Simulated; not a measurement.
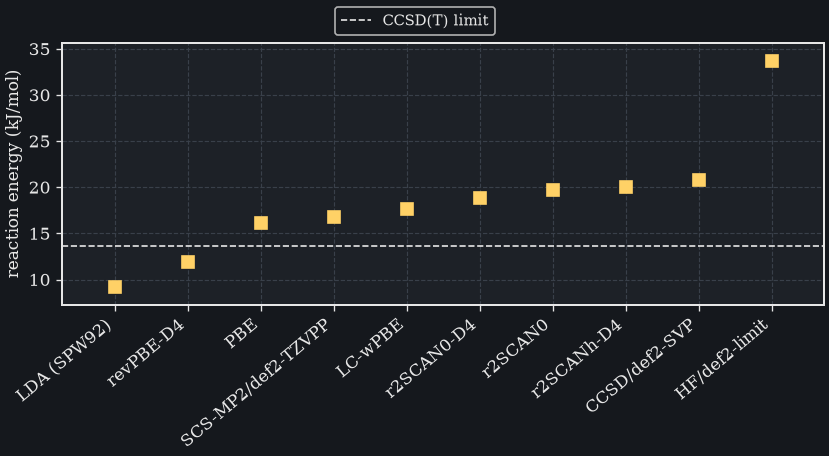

Electronic reaction energy of CH₅BFN (NCBF) + NH₃ (N) → CH₇BN₂ (NBCN) + HF (F) (SMILES in brackets) at several levels (functionals in def2-TZVPP unless a basis is named), isolated molecules at PBE0-D4 triple-zeta geometries, minima by their frequencies, no zero-point or thermal terms. The line is frozen-core CCSD(T) at the basis limit (MP2 extrapolated from triple and quadruple zeta, plus CCSD(T) less MP2 in a smaller set). No dispersion term is added to PBE, LC-wPBE and r2SCAN0. The distance of SCS-MP2/def2-TZVPP and CCSD/def2-SVP to the limit includes basis error.

> Which level comes closest to the line (CCSD(T) limit), and which misses most?

Closest revPBE-D4 (11.9 kJ/mol), against 13.6 kJ/mol; farthest HF/def2-limit (33.7 kJ/mol).

> Give the values.

| level | kJ/mol | less CCSD(T) limit |
| --- | --- | --- |
| LDA (SPW92) | 9.2 | −4.4 |
| revPBE-D4 | 11.9 | −1.7 |
| PBE | 16.2 | 2.5 |
| SCS-MP2/def2-TZVPP | 16.7 | 3.1 |
| LC-wPBE | 17.6 | 4.0 |
| r2SCAN0-D4 | 18.8 | 5.2 |
| r2SCAN0 | 19.7 | 6.1 |
| r2SCANh-D4 | 20.1 | 6.4 |
| CCSD/def2-SVP | 20.8 | 7.2 |
| HF/def2-limit | 33.7 | 20.1 |
| CCSD(T) limit | 13.6 | 0.0 |

Note: one conformer of each flexible molecule.
